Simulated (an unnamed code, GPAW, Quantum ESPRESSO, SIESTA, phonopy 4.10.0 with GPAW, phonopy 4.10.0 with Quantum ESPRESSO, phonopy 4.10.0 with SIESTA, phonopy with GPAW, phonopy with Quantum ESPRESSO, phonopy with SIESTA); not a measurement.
# TaPb (Pm-3m): zone-centre modes from displaced atoms

Wanted: relaxed cell and Γ modes of TaPb (Pm-3m), from more than one program.

Program: Quantum ESPRESSO 7.5. Level of theory: DFT PBE, scalar-relativistic, plane waves, SSSP efficiency pseudopotentials (first level). Results are calculated unless marked as measured.

The structure was built from a prototype and need not be the compound's stable phase.

## 1. The structure

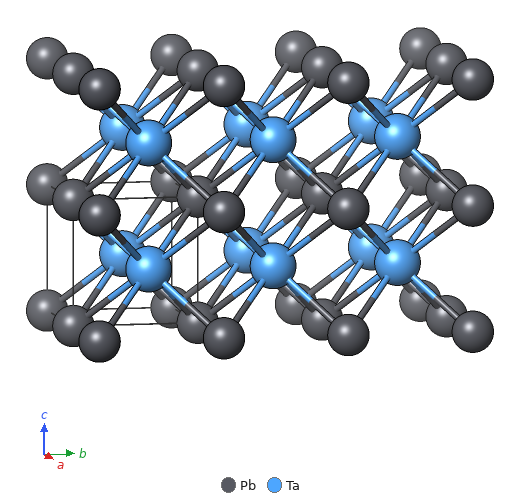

The cell as given, slightly off an axis (lead dark grey, tantalum blue). 2×3×2 cells are drawn. Some periodic images of atoms are drawn too.

## 2. A probe with smearing

A cheap run with smearing and empty bands tells whether the crystal has a gap, which sets the smearing width and the k meshes later on.

This step: DFT PBE, scalar-relativistic, plane waves, PAW; PAW set soft_1 (unnamed code).

The input, input.yaml:

```yaml
crystal:
  lattice:
    - [3.5972716, 0.0, 0.0]
    - [0.0, 3.5972716, 0.0]
    - [0.0, 0.0, 3.5972716]
  atoms:
    - { symbol: Pb, position: [0.0, 0.0, 0.0] }
    - { symbol: Ta, position: [0.5, 0.5, 0.5] }
kpoints:
  mp_grid: { grid: [6, 6, 6] }
hamiltonian:
  xc: pbe
  pseudopotentials: { kind: paw, paw: { folder: soft_1 } }
scf:
  occupations: { method: gaussian, width: 0.1 }
output:
  forces: true
  stress: true
  eigenvalues: true
```

Command:

```bash
$ dft run input.yaml --threads 4 --pin off --max-ram 9216MiB --backend cpu --events-out ev --progress --plain --runs-dir out
```

Planned after this: relaxing the cell, Quantum ESPRESSO PBE; displaced cells, Quantum ESPRESSO PBE (own cell); force constants by phonopy, Quantum ESPRESSO PBE (own cell); the level's own cell, GPAW PBE; forces on displaced atoms, GPAW PBE (own cell); from forces to phonons, GPAW PBE (own cell); side by side: Quantum ESPRESSO PBE SSSP efficiency 45 (own cell) and GPAW PBE 600 (own cell); the ladder. Settings of the main run: X PBE, P SSSP efficiency, cutoff 45 Ry, smearing width 0.00735 Ry, 12×12×12 k-mesh, own relaxed cell on, 1×1×1 supercell, displacement 0.03 Å, n displaced cells 2.

What does the calculation give for the highest and lowest optical mode, Quantum ESPRESSO PBE SSSP efficiency 45 (own cell)?

2 atoms give 6 modes, of which three are translations at zero and 3 are optical. In the optical mode the centre of mass rests, so Ta takes the share M(Pb)/(M(Ta) + M(Pb)) = 53 % of the kinetic energy. With Quantum ESPRESSO PBE the optical modes of TaPb at the zone centre lie at 136 cm⁻¹, so it is stable at Γ.

```
highest and lowest optical mode, Quantum ESPRESSO PBE SSSP efficiency 45 (own cell) : 136 and 136 cm⁻¹
highest and lowest optical mode, GPAW PBE 600 (own cell)                            : 137 and 137 cm⁻¹
highest optical zone-centre mode (no LO-TO term) (first level)                      : 135.9 cm⁻¹
```

Each in its own relaxed cell, GPAW PBE 600 misses Quantum ESPRESSO PBE SSSP efficiency 45 by 0.66 % of its highest frequency (root mean square). Where modes are paired by rank, a crossing of modes can hide larger changes than these shares show. Run on this crystal but set aside and not shown: SIESTA PBE DZP (a faulty published potential; it missed the first level by 2.9 % in the root mean square). No row of the table has an imaginary mode at the zone centre; other wavevectors were not solved. Left out of this account: PBE with numerical atomic orbitals (DZP), PseudoDojo NC converted to PSML, since a potential file or the pair correction is known to be faulty here. What is said of the levels holds for those shown. These are harmonic frequencies at zero temperature: anharmonic shifts and linewidths and thermal expansion are left out. Spin-orbit coupling is left out, which can matter for the heavy elements here. In a metal the frequencies hang on the k mesh and the smearing, most of all near Kohn anomalies. The runs are without spin polarisation, although the cell has an odd electron count or an open d or f shell, so a magnetic state was not tested. The structure is a hypothetical one, built on a prototype. The electrons are smeared by 0.1 eV in the forces, which acts like an electron temperature; in a metal or semimetal, modes can move by several per cent with it and with the k mesh.

Wall times in the study that this comes from, which may hold more runs than are used here (PBE, TaPb, 2 atoms), on shared hosts:

| program | run | k-mesh | cutoff | supercell | hardware | wall time |
| --- | --- | --- | --- | --- | --- | --- |
| unnamed code | SCF | 6×6×6 | 420 eV | – | 4 threads of Intel Xeon at 2.70GHz | 0.76 s |

[Host names and launcher messages were left out of these logs when they were recorded.]

[Logs are printed without paths, hosts, clocks, repeated set-up lines and the standing remarks that a program may print on its own settings, such as how far it seeks lower states.]

[Hosts, paths, dates, database ids (printed as entryN), source tags and the programs' standing remarks are cut or masked in the printed files.]
